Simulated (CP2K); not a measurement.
# Inner-shell spectrum of hexafluoropropene, part 2 of 2

Aim: the absorption lines of gas-phase hexafluoropropene (F K edge), atom by atom, and how they depend on functional, basis and the core-level correction.

CP2K 2026.2; core excitations of hexafluoropropene by linear-response TDDFT with core-valence separation.

So far. Step 2 (Relaxing the start structure): The optimisation converged. Bond lengths (Å): F1–C2 1.324, C2–F3 1.323, C2–C4 1.339, C4–F5 1.357, C4–C6 1.498, C6–F7 1.369, C6–F8 1.365, C6–F9 1.370.

## (4) GW2X correction, F K edge

Level of this step: core excitations by linear-response TDDFT with core-valence separation, all-electron GAPW, PBEh(45%), GW2X correction of the core level (CP2K).

Changed: GW2X switched on. The orbitals of the earlier run with this functional and basis are copied in, so most of the SCF is skipped.

Input file run.inp:

```
&GLOBAL
  PROJECT mol
  RUN_TYPE ENERGY
  PRINT_LEVEL LOW
  PREFERRED_DIAG_LIBRARY SCALAPACK
&END GLOBAL
&FORCE_EVAL
  &DFT
    BASIS_SET_FILE_NAME EMSL_BASIS_SETS
    POTENTIAL_FILE_NAME POTENTIAL
    AUTO_BASIS RI_XAS MEDIUM
    CHARGE 0
    &MGRID
      CUTOFF 300
      REL_CUTOFF 50
      NGRIDS 5
    &END MGRID
    &QS
      METHOD GAPW
    &END QS
    &POISSON
      PERIODIC NONE
      PSOLVER WAVELET
    &END POISSON
    &SCF
      SCF_GUESS RESTART
      EPS_SCF 1.0E-07
      MAX_SCF 60
    &END SCF
    &XC
      &XC_FUNCTIONAL
        &HYB_GGA_XC_PBEH
          _BETA 0.45
        &END HYB_GGA_XC_PBEH
      &END XC_FUNCTIONAL
      &HF
        FRACTION 0.45
        &MEMORY
          MAX_MEMORY 6000
        &END MEMORY
      &END HF
    &END XC
    &XAS_TDP
      &DONOR_STATES
        DEFINE_EXCITED BY_INDEX
        ATOM_LIST 1 5 7
        STATE_TYPES 1s 1s 1s
        N_SEARCH 9
        LOCALIZE
      &END DONOR_STATES
      TAMM_DANCOFF T
      N_EXCITED 30
      GRID F 150 200
      &KERNEL
        RI_REGION 3
        &XC_FUNCTIONAL
          &HYB_GGA_XC_PBEH
            _BETA 0.45
          &END HYB_GGA_XC_PBEH
        &END XC_FUNCTIONAL
        &EXACT_EXCHANGE
          FRACTION 0.45
        &END EXACT_EXCHANGE
      &END KERNEL
      &GW2X
      &END GW2X
    &END XAS_TDP
    &LOCALIZE
    &END LOCALIZE
  &END DFT
  &SUBSYS
    &CELL
      ABC 13 13 13
      PERIODIC NONE
    &END CELL
    &TOPOLOGY
      &CENTER_COORDINATES
      &END CENTER_COORDINATES
    &END TOPOLOGY
    &COORD
      F     2.472052   -0.269989    0.749948
      C     1.354939    0.244876    0.260283
      F     1.528490    1.477618   -0.188018
      C     0.198342   -0.428471    0.237376
      F     0.155507   -1.686335    0.745932
      C    -1.104219    0.059223   -0.317856
      F    -2.065961    0.087990    0.655658
      F    -1.003960    1.312757   -0.847854
      F    -1.535189   -0.797668   -1.295470
    &END COORD
    &KIND F
      BASIS_SET aug-cc-pVDZ
      POTENTIAL ALL
    &END KIND
    &KIND C
      BASIS_SET aug-cc-pVDZ
      POTENTIAL ALL
    &END KIND
  &END SUBSYS
&END FORCE_EVAL
```

Command:

```console
> OMP_NUM_THREADS=2 cp2k.psmp -i run.inp -o run.out
```

Numbers of over 12 decimals in the logs are rounded to 6 here.

The log of the run:

```text
 [... SCF ...]
 Total energy:                                              -712.733293
 [...]
  # Start of calculations for donor state of type 1s for atom   5 of kind F
    The following localized MO(s) have been associated with the donor state(s)
    based on the overlap with the components of a minimal STO basis:
                                             Spin   MO index     overlap(sum)
                                                1          4          0.99741
    The next best overlap for spin 1 is 0.00000 for MO with index    1
    Mulliken population analysis retricted to the associated MO(s) yields:
                                                  Spin  MO index     charge
                                                     1         4      0.998
    - GW2X correction for donor MO with spin  1 and MO index    4:
                             iteration                convergence (eV)
                                     1                       19.312725
                                     2                        4.447607
                                     3                        0.087058
                                     4                        0.000029
      Final GW2X shift for this donor MO (eV):   6.442899
    Calculations done:
    First singlet XAS excitation energy (eV):                689.194377
    Ionization potentials for XPS (GW2X):                    693.970386
  # Start of calculations for donor state of type 1s for atom   7 of kind F
    The following localized MO(s) have been associated with the donor state(s)
    based on the overlap with the components of a minimal STO basis:
                                             Spin   MO index     overlap(sum)
                                                1          6          0.99788
    The next best overlap for spin 1 is 0.00000 for MO with index    1
    Mulliken population analysis retricted to the associated MO(s) yields:
                                                  Spin  MO index     charge
                                                     1         6      0.998
    - GW2X correction for donor MO with spin  1 and MO index    6:
                             iteration                convergence (eV)
[...]
Final GW2X shift for this donor MO (eV):   6.473993
    Calculations done:
    First singlet XAS excitation energy (eV):                689.945823
    Ionization potentials for XPS (GW2X):                    693.918373
  # Computing the RI 3-center Exchange integrals for batch    2(/   2) of 1 atoms of kind: F
  # Start of calculations for donor state of type 1s for atom   1 of kind F
    The following localized MO(s) have been associated with the donor state(s)
    based on the overlap with the components of a minimal STO basis:
                                             Spin   MO index     overlap(sum)
                                                1          2          0.99770
    The next best overlap for spin 1 is 0.00000 for MO with index    1
    Mulliken population analysis retricted to the associated MO(s) yields:
                                                  Spin  MO index     charge
                                                     1         2      0.998
    - GW2X correction for donor MO with spin  1 and MO index    2:
                             iteration                convergence (eV)
[...]
3                        0.087341
                                     4                        0.000029
      Final GW2X shift for this donor MO (eV):   6.521145
    Calculations done:
    First singlet XAS excitation energy (eV):                690.556896
    Ionization potentials for XPS (GW2X):                    694.746057
  !===========================================================================!
  !     End of TDDFPT driven X-rays absorption spectroscopy calculations      !
  !===========================================================================!
 ENERGY| Total FORCE_EVAL ( QS ) energy [hartree]           -710.237167
```

It took 38 s on 2 threads of Arm Neoverse V1, shared host; peak memory 2.3 GiB.

The closing ENERGY line (-710.237 Ha) differs from the SCF total energy (-712.733 Ha); it is printed after the GW2X step and isn't used here.

Against PBEh(45%) in aug-cc-pVDZ, the leading lines move by +6.52 eV (F1, to 690.56), +6.44 eV (F5, to 689.19) and +6.48 eV (F7, to 689.95).

```tsv
atom	GW2X shift (eV)	core ionisation energy (eV)	leading line (eV)	term value (eV)
F1	6.52	694.75	690.56	4.19
F5	6.44	693.97	689.19	4.78
F7	6.47	693.92	689.95	3.97
```

## (5) Another functional, F K edge

Changed: functional from PBEh(45%) to PBE.

Input file run.inp:

```
&GLOBAL
  PROJECT mol
  RUN_TYPE ENERGY
  PRINT_LEVEL LOW
  PREFERRED_DIAG_LIBRARY SCALAPACK
&END GLOBAL
&FORCE_EVAL
  &DFT
    BASIS_SET_FILE_NAME EMSL_BASIS_SETS
    POTENTIAL_FILE_NAME POTENTIAL
    AUTO_BASIS RI_XAS MEDIUM
    CHARGE 0
    &MGRID
      CUTOFF 300
      REL_CUTOFF 50
      NGRIDS 5
    &END MGRID
    &QS
      METHOD GAPW
    &END QS
    &POISSON
      PERIODIC NONE
      PSOLVER WAVELET
    &END POISSON
    &SCF
      SCF_GUESS ATOMIC
      EPS_SCF 1.0E-07
      MAX_SCF 60
    &END SCF
    &XC
      &XC_FUNCTIONAL
        &PBE
        &END PBE
      &END XC_FUNCTIONAL
    &END XC
    &XAS_TDP
      &DONOR_STATES
        DEFINE_EXCITED BY_INDEX
        ATOM_LIST 1 5 7
        STATE_TYPES 1s 1s 1s
        N_SEARCH 9
        LOCALIZE
      &END DONOR_STATES
      TAMM_DANCOFF T
      N_EXCITED 30
      GRID F 150 200
      &KERNEL
        RI_REGION 3
        &XC_FUNCTIONAL
          &PBE
          &END PBE
        &END XC_FUNCTIONAL
      &END KERNEL
    &END XAS_TDP
    &LOCALIZE
    &END LOCALIZE
  &END DFT
  &SUBSYS
    &CELL
      ABC 13 13 13
      PERIODIC NONE
    &END CELL
    &TOPOLOGY
      &CENTER_COORDINATES
      &END CENTER_COORDINATES
    &END TOPOLOGY
    &COORD
      F     2.472052   -0.269989    0.749948
      C     1.354939    0.244876    0.260283
      F     1.528490    1.477618   -0.188018
      C     0.198342   -0.428471    0.237376
      F     0.155507   -1.686335    0.745932
      C    -1.104219    0.059223   -0.317856
      F    -2.065961    0.087990    0.655658
      F    -1.003960    1.312757   -0.847854
      F    -1.535189   -0.797668   -1.295470
    &END COORD
    &KIND F
      BASIS_SET aug-cc-pVDZ
      POTENTIAL ALL
    &END KIND
    &KIND C
      BASIS_SET aug-cc-pVDZ
      POTENTIAL ALL
    &END KIND
  &END SUBSYS
&END FORCE_EVAL
```

The log of the run:

```text
 [... SCF ...]
 Total energy:                                              -712.742810
 [...]
  # Start of calculations for donor state of type 1s for atom   5 of kind F
    The following localized MO(s) have been associated with the donor state(s)
    based on the overlap with the components of a minimal STO basis:
                                             Spin   MO index     overlap(sum)
                                                1          4          0.99653
[...]
Mulliken population analysis retricted to the associated MO(s) yields:
                                                  Spin  MO index     charge
                                                     1         2      0.997
    Calculations done:
    First singlet XAS excitation energy (eV):                661.266269
  !===========================================================================!
  !     End of TDDFPT driven X-rays absorption spectroscopy calculations      !
  !===========================================================================!
 ENERGY| Total FORCE_EVAL ( QS ) energy [hartree]           -712.742810
```

Elapsed: 56 s, on 2 threads; peak memory 1.2 GiB; 89 s of CPU time.

Against PBEh(45%) in aug-cc-pVDZ, the leading lines move by -22.77 eV (F1, to 661.27), -22.18 eV (F5, to 660.57) and -23.04 eV (F7, to 660.43); the strength of F1's goes from 0.0110 to 0.0066. The next line of F1 over the strength cut lies 0.74 eV higher, against 0.26.

## (6) Another basis, F K edge

Changed: basis from aug-cc-pVDZ to pc-2.

Input file run.inp:

```
&GLOBAL
  PROJECT mol
  RUN_TYPE ENERGY
  PRINT_LEVEL LOW
  PREFERRED_DIAG_LIBRARY SCALAPACK
&END GLOBAL
&FORCE_EVAL
  &DFT
    BASIS_SET_FILE_NAME EMSL_BASIS_SETS
    POTENTIAL_FILE_NAME POTENTIAL
    AUTO_BASIS RI_XAS MEDIUM
    CHARGE 0
    &MGRID
      CUTOFF 300
      REL_CUTOFF 50
      NGRIDS 5
    &END MGRID
    &QS
      METHOD GAPW
    &END QS
    &POISSON
      PERIODIC NONE
      PSOLVER WAVELET
    &END POISSON
    &SCF
      SCF_GUESS ATOMIC
      EPS_SCF 1.0E-07
      MAX_SCF 60
    &END SCF
    &XC
      &XC_FUNCTIONAL
        &HYB_GGA_XC_PBEH
          _BETA 0.45
        &END HYB_GGA_XC_PBEH
      &END XC_FUNCTIONAL
      &HF
        FRACTION 0.45
        &MEMORY
          MAX_MEMORY 6000
        &END MEMORY
      &END HF
    &END XC
    &XAS_TDP
      &DONOR_STATES
        DEFINE_EXCITED BY_INDEX
        ATOM_LIST 1 5 7
        STATE_TYPES 1s 1s 1s
        N_SEARCH 9
        LOCALIZE
      &END DONOR_STATES
      TAMM_DANCOFF T
      N_EXCITED 30
      GRID F 150 200
      &KERNEL
        RI_REGION 3
        &XC_FUNCTIONAL
          &HYB_GGA_XC_PBEH
            _BETA 0.45
          &END HYB_GGA_XC_PBEH
        &END XC_FUNCTIONAL
        &EXACT_EXCHANGE
          FRACTION 0.45
        &END EXACT_EXCHANGE
      &END KERNEL
    &END XAS_TDP
    &LOCALIZE
    &END LOCALIZE
  &END DFT
  &SUBSYS
    &CELL
      ABC 13 13 13
      PERIODIC NONE
    &END CELL
    &TOPOLOGY
      &CENTER_COORDINATES
      &END CENTER_COORDINATES
    &END TOPOLOGY
    &COORD
      F     2.472052   -0.269989    0.749948
      C     1.354939    0.244876    0.260283
      F     1.528490    1.477618   -0.188018
      C     0.198342   -0.428471    0.237376
      F     0.155507   -1.686335    0.745932
      C    -1.104219    0.059223   -0.317856
      F    -2.065961    0.087990    0.655658
      F    -1.003960    1.312757   -0.847854
      F    -1.535189   -0.797668   -1.295470
    &END COORD
    &KIND F
      BASIS_SET pc-2
      POTENTIAL ALL
    &END KIND
    &KIND C
      BASIS_SET pc-2
      POTENTIAL ALL
    &END KIND
  &END SUBSYS
&END FORCE_EVAL
```

The log of the run:

```text
 [... SCF ...]
 Total energy:                                              -712.942830
 [...]
  # Start of calculations for donor state of type 1s for atom   5 of kind F
    The following localized MO(s) have been associated with the donor state(s)
    based on the overlap with the components of a minimal STO basis:
                                             Spin   MO index     overlap(sum)
                                                1          4          0.99937
[...]
Mulliken population analysis retricted to the associated MO(s) yields:
                                                  Spin  MO index     charge
                                                     1         2      1.000
    Calculations done:
    First singlet XAS excitation energy (eV):                683.311346
  !===========================================================================!
  !     End of TDDFPT driven X-rays absorption spectroscopy calculations      !
  !===========================================================================!
 ENERGY| Total FORCE_EVAL ( QS ) energy [hartree]           -712.942830
```

Wall time 2 min (2 threads); peak memory 3.4 GiB; 3.6 min of CPU time.

Against PBEh(45%) in aug-cc-pVDZ, the leading lines move by -0.70 eV (F5, to 682.05) and -0.68 eV (F7, to 682.79); the strength of F5's goes from 0.0354 to 0.0371. For F1 the rule picks another line of the list in the two runs, so no shift is given. The next line of F5 over the strength cut lies 1.09 eV higher, against 1.15.

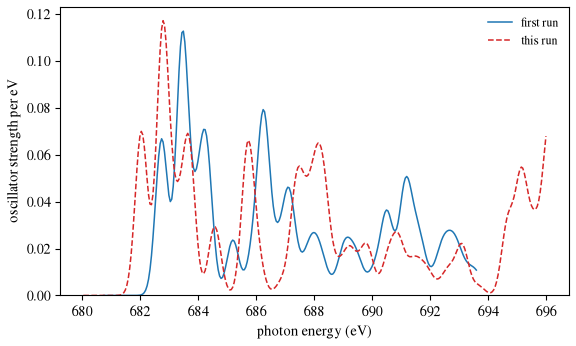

This run beside the first.

## (7) Another input, F K edge

In this try the input is made faulty on purpose, to show what that does.

Input file run.inp:

```
&GLOBAL
  PROJECT mol
  RUN_TYPE ENERGY
  PRINT_LEVEL LOW
  PREFERRED_DIAG_LIBRARY SCALAPACK
&END GLOBAL
&FORCE_EVAL
  &DFT
    BASIS_SET_FILE_NAME EMSL_BASIS_SETS
    POTENTIAL_FILE_NAME POTENTIAL
    AUTO_BASIS RI_XAS MEDIUM
    CHARGE 0
    &MGRID
      CUTOFF 300
      REL_CUTOFF 50
      NGRIDS 5
    &END MGRID
    &QS
      METHOD GAPW
    &END QS
    &POISSON
      PERIODIC NONE
      PSOLVER WAVELET
    &END POISSON
    &SCF
      SCF_GUESS RESTART
      EPS_SCF 1.0E-07
      MAX_SCF 60
    &END SCF
    &XC
      &XC_FUNCTIONAL
        &HYB_GGA_XC_PBEH
          _BETA 0.45
        &END HYB_GGA_XC_PBEH
      &END XC_FUNCTIONAL
      &HF
        FRACTION 0.45
        &MEMORY
          MAX_MEMORY 6000
        &END MEMORY
      &END HF
    &END XC
    &XAS_TDP
      &DONOR_STATES
        DEFINE_EXCITED BY_INDEX
        ATOM_LIST 1 5 7
        STATE_TYPES 1s 1s 1s
        N_SEARCH 9
      &END DONOR_STATES
      TAMM_DANCOFF T
      N_EXCITED 30
      GRID F 150 200
      &KERNEL
        RI_REGION 3
        &XC_FUNCTIONAL
          &HYB_GGA_XC_PBEH
            _BETA 0.45
          &END HYB_GGA_XC_PBEH
        &END XC_FUNCTIONAL
        &EXACT_EXCHANGE
          FRACTION 0.45
        &END EXACT_EXCHANGE
      &END KERNEL
    &END XAS_TDP
  &END DFT
  &SUBSYS
    &CELL
      ABC 13 13 13
      PERIODIC NONE
    &END CELL
    &TOPOLOGY
      &CENTER_COORDINATES
      &END CENTER_COORDINATES
    &END TOPOLOGY
    &COORD
      F     2.472052   -0.269989    0.749948
      C     1.354939    0.244876    0.260283
      F     1.528490    1.477618   -0.188018
      C     0.198342   -0.428471    0.237376
      F     0.155507   -1.686335    0.745932
      C    -1.104219    0.059223   -0.317856
      F    -2.065961    0.087990    0.655658
      F    -1.003960    1.312757   -0.847854
      F    -1.535189   -0.797668   -1.295470
    &END COORD
    &KIND F
      BASIS_SET aug-cc-pVDZ
      POTENTIAL ALL
    &END KIND
    &KIND C
      BASIS_SET aug-cc-pVDZ
      POTENTIAL ALL
    &END KIND
  &END SUBSYS
&END FORCE_EVAL
```

The log of the run:

```text
 [... SCF ...]
 Total energy:                                              -712.733293
 [...]
  # Start of calculations for donor state of type 1s for atom   5 of kind F
    The following canonical MO(s) have been associated with the donor state(s)
    based on the overlap with the components of a minimal STO basis:
                                             Spin   MO index     overlap(sum)
                                                1          4          0.99741
[...]
Mulliken population analysis retricted to the associated MO(s) yields:
                                                  Spin  MO index     charge
                                                     1         2      0.998
    Calculations done:
    First singlet XAS excitation energy (eV):                684.035754
  !===========================================================================!
  !     End of TDDFPT driven X-rays absorption spectroscopy calculations      !
  !===========================================================================!
 ENERGY| Total FORCE_EVAL ( QS ) energy [hartree]           -712.733293
```

Elapsed: 34 s, on 2 threads; peak memory 2.1 GiB.

The input has a fault: the core orbitals of equivalent atoms are not localised. Against PBEh(45%) in aug-cc-pVDZ, the leading lines move by 0.00 eV (F1, to 684.04), 0.00 eV (F5, to 682.75) and +0.01 eV (F7, to 683.48).

The donor orbital has only 100 % of its charge on the excited atom.

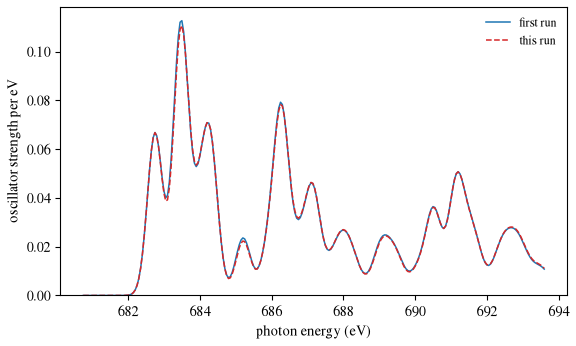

This run beside the first.

## (8) The F K edge level by level

```tsv
level	exact exchange (%)	F1 (eV)	F5 (eV)	F7 (eV)
PBE	0	661.27	660.57	660.43
PBEh(45%)	45	684.04	682.75	683.47
PBEh(45%) + GW2X	45	690.56	689.19	689.95
```

Leading lines.

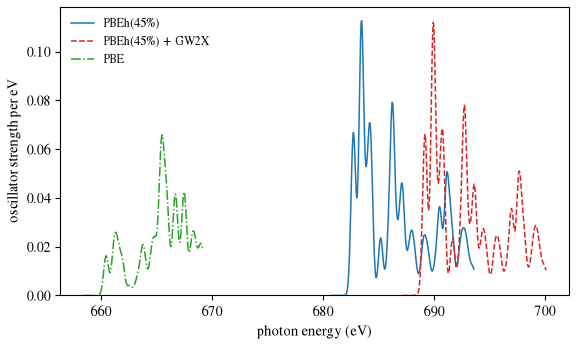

The spectrum at each level.

## (9) Outcome

| Item | Value |
| --- | --- |
| F 1s ionisation energy, PBEh(45%) + GW2X | F1 694.75, F5 693.97 and F7 693.92 eV |
| F K edge, leading lines, PBEh(45%) + GW2X | F1 690.56 eV, F5 689.19 eV and F7 689.95 eV |

In words: At the F K edge the leading line of F1 moves from 661.3 eV (PBE) to 684.0 eV (PBEh(45%)); with GW2X it lies at 690.6 eV (PBEh(45%)). At PBEh(45%) + GW2X the leading lines run from F5 (bonded to C) to F1 (bonded to C) over 1.37 eV. Lines are vertical, at one geometry, with no vibrational structure. GW2X ionisation energies and lines can be off by 1 to 2 eV either way, and a good line position may hide errors that cancel. Atoms with the same bonds but other surroundings in this conformer are left out. These values hold no scalar relativity, about 0.7 eV for F 1s. Rydberg lines, and the discretised continuum above threshold, depend on the basis and the box.

[Banner, clock and machine lines of the logs are left out without a mark of their own.]

[Logs are printed without paths, hosts, clocks, repeated set-up lines and the standing remarks that a program may print on its own settings, such as how far it seeks lower states.]

[Hosts, paths, dates, database ids (printed as entryN), source tags and the programs' standing remarks are cut or masked in the printed files.]
